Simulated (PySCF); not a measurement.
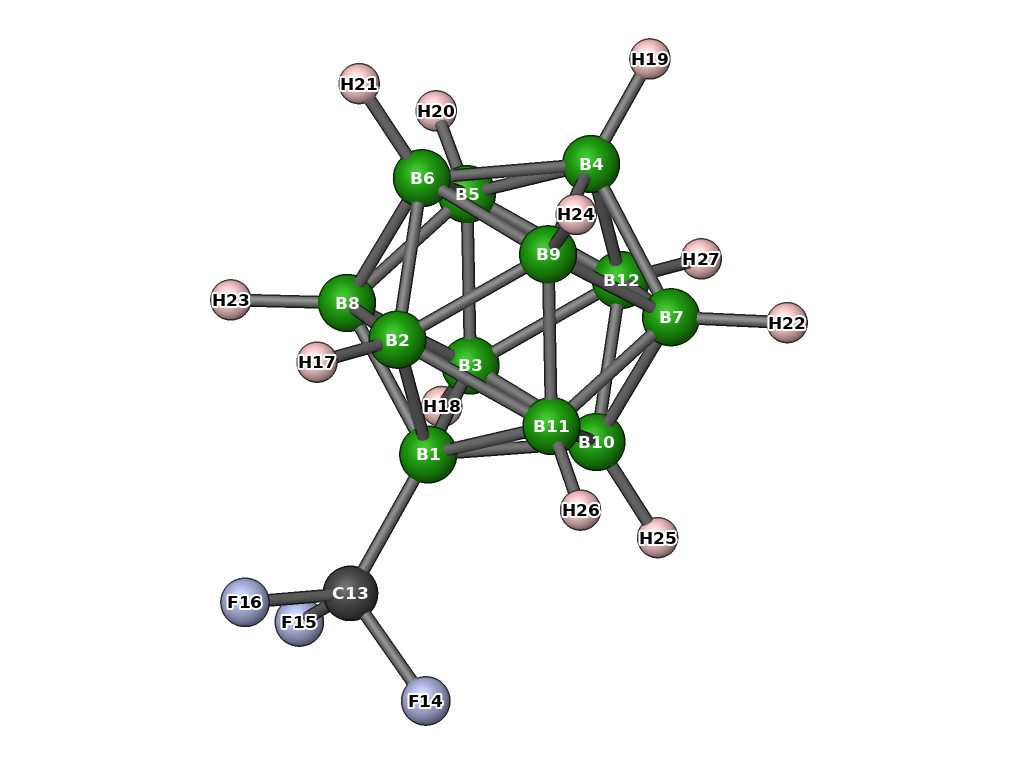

The questions are on IAO charges. State: charge −2, singlet. The geometry was computed by an optimisation with PBE0-D3(BJ)/def2-SVP. No frequency run is at hand to confirm it as a minimum. Level of theory: PBE0/pcSseg-1, gas phase (PySCF 2.14.0).

Which atom carries the highest charge (most positive or least negative)?

C13 (0.72 e).

And the lowest?

F14, F15, F16 (−0.32 e).

Give the IAO charges atom by atom.

| atom | value (e) |
| --- | --- |
| B1 | −0.07 |
| B2 | −0.15 |
| B3 | −0.15 |
| B4 | −0.15 |
| B5 | −0.15 |
| B6 | −0.15 |
| B7 | −0.15 |
| B8 | −0.15 |
| B9 | −0.15 |
| B10 | −0.15 |
| B11 | −0.15 |
| B12 | −0.15 |
| C13 | 0.72 |
| F14 | −0.32 |
| F15 | −0.32 |
| F16 | −0.32 |
| H17 | 0.00 |
| H18 | 0.00 |
| H19 | −0.01 |
| H20 | −0.01 |
| H21 | −0.01 |
| H22 | −0.01 |
| H23 | 0.00 |
| H24 | −0.01 |
| H25 | 0.00 |
| H26 | 0.00 |
| H27 | −0.01 |

Time and hardware: the PBE0/pcSseg-1 NMR shielding run behind this (27 atoms in its input) needed 4 min (wall time) on one thread of Arm Neoverse N1, with a peak memory of 1.9 GiB. The host was shared, so the time is rough.
